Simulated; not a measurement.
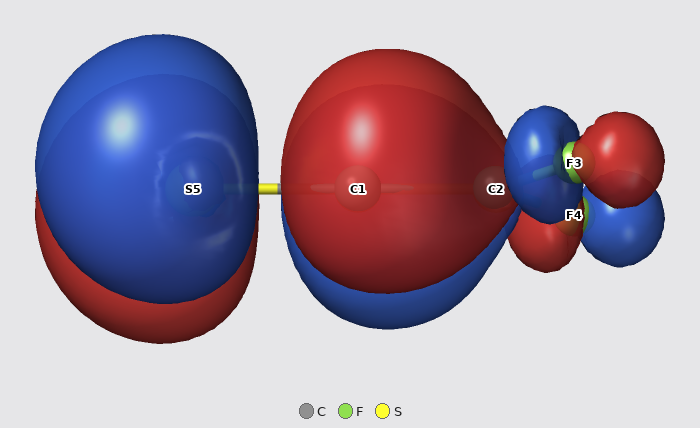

*C2F2S (SMILES FC(F)=C=S). The LUMO at ±0.08 Å⁻³ᐟ² (red and blue are the two phases), seen from one side.*

Geometry: B3LYP-D3(BJ)/6-311G**.

Method: isolated molecule in a Gaussian basis; Kohn-Sham density functional theory, functional PBE0.

The calculation's input:

```
crystal:
  periodic: [false, false, false]
  atoms:
    - symbol: C
      position_ang: [-0.233986, -0.355173, -0.380522]
    - symbol: C
      position_ang: [0.681489, 0.500868, 0.002098]
    - symbol: F
      position_ang: [0.409900, 1.684881, 0.536370]
    - symbol: F
      position_ang: [1.986606, 0.283576, -0.100286]
    - symbol: S
      position_ang: [-1.325878, -1.376471, -0.836520]
basis:
  gaussian: {orbitals: def2-TZVPD}
hamiltonian: {xc: {name: PBE0}}
output: {forces: true, orbitals: {seedname: orbitals}}
```

Launched as:

```sh
dft run input.yaml --threads 2 --pin off --max-ram 4350MiB --events-out events.jsonl --progress --plain --runs-dir runs
```

Q: Describe this orbital and give its energy.

A: By Hirshfeld shares it lies mainly on S5 (about 45 %), C1 (about 35 %) and C2 (about 10 %); it is symmetric in the molecular plane (an in-plane orbital: σ, lone-pair or in-plane π type). Its energy is −3.49 eV.

The run behind this (5 atoms in its input) needed 4.5 s on 2 threads of Arm Neoverse V1. The host was shared with other jobs. The program was a development build.
